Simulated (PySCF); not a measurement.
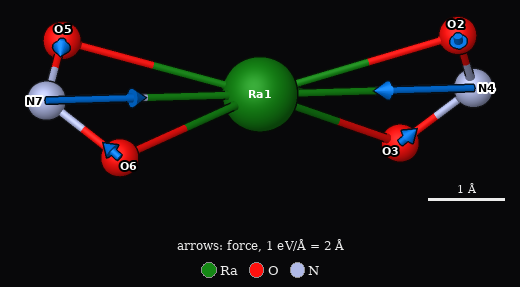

Starting geometry of RaN2O4 with the computed forces as blue arrows. The picture is a ball-and-stick view, seen at a tilt.

These are results of RKS B3LYP, Ra CRENBL with ECP78, O def2-SVP, N def2-SVP; non-relativistic Hamiltonian with scalar-relativistic core potentials; density fitting in PySCF, not measurements. Set-up: symmetry kept (D2d).

Q: What follows when this structure is relaxed?

A: It isn't relaxed: the largest force vector, on N atoms, is 0.79 eV/Å. The final displacements follow the starting forces only in part (cosine between the two patterns 0.48). After 5 geometry steps the energy has fallen by 1.74 kcal/mol. Largest force component: 0.79 eV/Å at the start, 0.0021 eV/Å at the end. The largest moves after the best rigid fit, 0.10 Å, are those of N4 and N7. Largest moves by element: N 0.10 Å, O 0.09 Å. Ra stays in place. Among the contacts that change: Ra1–N4 3.314 → 3.210 Å, Ra1–O2 2.830 → 2.745 Å. The run took 41 s on 2 threads of Arm Neoverse N1 (shared host), peak memory 0.81 GiB.
